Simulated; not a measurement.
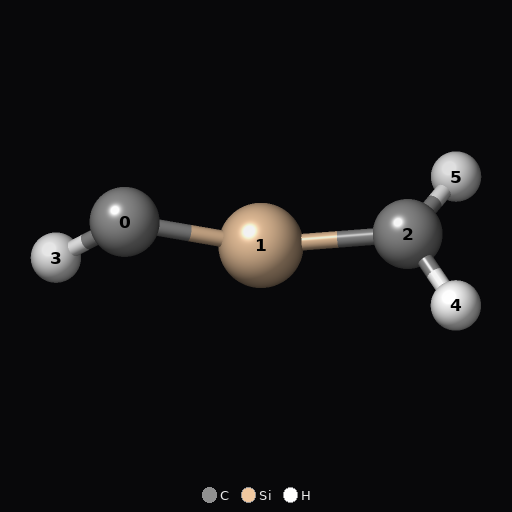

Starting geometry of the run. Atoms are numbered from 0, in the order of the input.

The calculation was set up as follows.

```yaml
crystal:
  periodic: [false, false, false]
  atoms:
    - {symbol: C, position_ang: [-1.560539, -0.292450, -0.179718]}
    - {symbol: Si, position_ang: [-0.046408, 0.341422, 0.265254]}
    - {symbol: C, position_ang: [1.656822, 0.249523, 0.719434]}
    - {symbol: H, position_ang: [-2.419486, 0.386446, -0.375275]}
    - {symbol: H, position_ang: [2.437920, 0.496547, -0.020788]}
    - {symbol: H, position_ang: [1.955901, 0.393492, 1.772256]}
basis:
  gaussian: {orbitals: def2-TZVPD}
total_charge: -1
hamiltonian: {xc: pbe0, dispersion: d4}
relax: {f_tol: 0.005, max_steps: 200}
```

Command:

```sh
dft run in.yaml --threads 2 --pin off --events-out ev --progress --plain --max-ram 4352MiB
```

What the program printed (its end):

```
mean field -9991.90124087 eV, -367.1955978481 hartree, gradient 1.0e-5 eV, S^2 0.000000; 1 other end points of the search recorded, 0 dependent functions left out
the calculation of the forces begins
reference -9991.90127431 eV, -367.1955990769 hartree; 15, 15 occupied and 129, 129 virtual orbitals, 797 factors
Total energy: -9992.00840562 eV, -367.1995360800 hartree
Atom 0 at    -1.538173    -0.247325    -0.172691 Å, force     0.001840    -0.001206     0.000504 eV/Å
Atom 1 at    -0.031923     0.315049     0.268307 Å, force     0.000853    -0.000847    -0.000767 eV/Å
Atom 2 at     1.644815     0.295623     0.718709 Å, force     0.000901     0.000945    -0.001207 eV/Å
Atom 3 at    -2.419127     0.360500    -0.375624 Å, force    -0.002295     0.001544     0.000014 eV/Å
Atom 4 at     2.422959     0.476695    -0.016231 Å, force    -0.000705    -0.000329     0.000676 eV/Å
Atom 5 at     1.945659     0.374437     1.758693 Å, force    -0.000595    -0.000107     0.000780 eV/Å
Dipole moment:     0.391197     0.354878     0.126354 e Å
```

Time and hardware: the PBE0-D4/def2-TZVPD run behind this (6 atoms in its input) took 34 s (wall time) on 2 threads of Arm Neoverse V1. The host was shared, so the time is rough. The program was a development build.
